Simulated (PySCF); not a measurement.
## Electronic structure of CH₁₁O₂PSi₃ in real space

```xyz
18

C    -0.0811   -2.5339   -0.6766
O     0.6315   -1.3927   -0.2940
Si    0.4225   -0.4675    1.0236
O    -1.1463   -0.0805    1.2227
Si   -2.4864    0.6947    0.7423
Si    1.6832    1.3660    0.4854
P     1.1963    2.2200   -1.5389
H    -1.1544   -2.3763   -0.5542
H     0.1405   -2.7349   -1.7255
H     0.2207   -3.3919   -0.0725
H     0.6452   -1.2185    2.2600
H    -2.1100    2.0346    0.2954
H    -3.0857   -0.0776   -0.3486
H    -3.3204    0.6944    1.9405
H     1.4419    2.4882    1.4069
H     3.1259    1.0912    0.6128
H     1.3914    1.0273   -2.2187
H     2.4766    2.6636   -1.8295
```

Geometry: GFN2-xTB.

These are results of B3LYP/def2-SVPD, SCF density, gas phase (PySCF 2.14.0), not measurements.

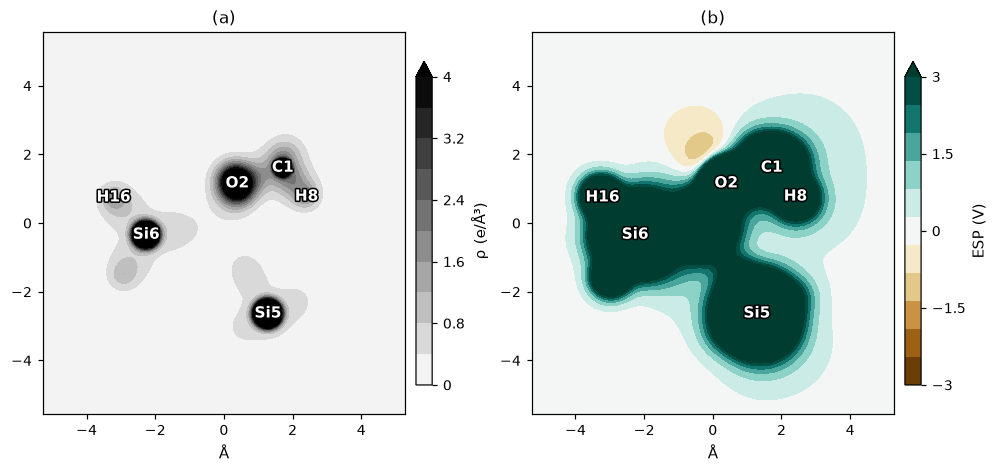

Figure 1. (a) electron density; (b) molecular electrostatic potential on the plane of atoms O2, C1 and H8.

Interpret the plot.

Answer. The section cuts through C, O, Si and H sites. C–O (1.40 Å): ρ is about 2.1 e/Å³ halfway, with its minimum of 1.7 e/Å³ about 0.5 Å from C. C–H (1.09 Å): ρ at the midpoint is about 2 e/Å³. Si–H (1.47 Å): ρ at the midpoint is about 0.76 e/Å³. In this plane, outside the dense part of the molecule, the potential is most negative (−1.2 V) near O2.

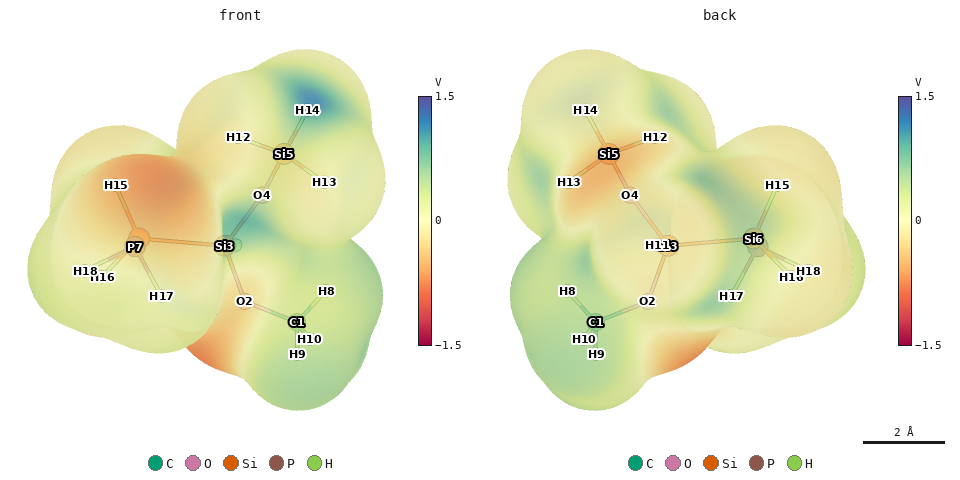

Figure 2. The molecular electrostatic potential painted on the density surface at 0.001 e/bohr³, seen from the front and from behind; the colour scale runs from red (negative) to blue (positive).

Describe the electrostatic potential map.

Answer. The most negative region (about −0.7 V) lies over O2 and P7, the most positive (about +1.0 V) over Si5.

Time and hardware: the TDDFT B3LYP/def2-SVPD run behind this (18 atoms in its input) needed 83 s of wall time on one thread of Arm Neoverse V1, with a peak memory of 1.1 GiB. The host was shared with other jobs.
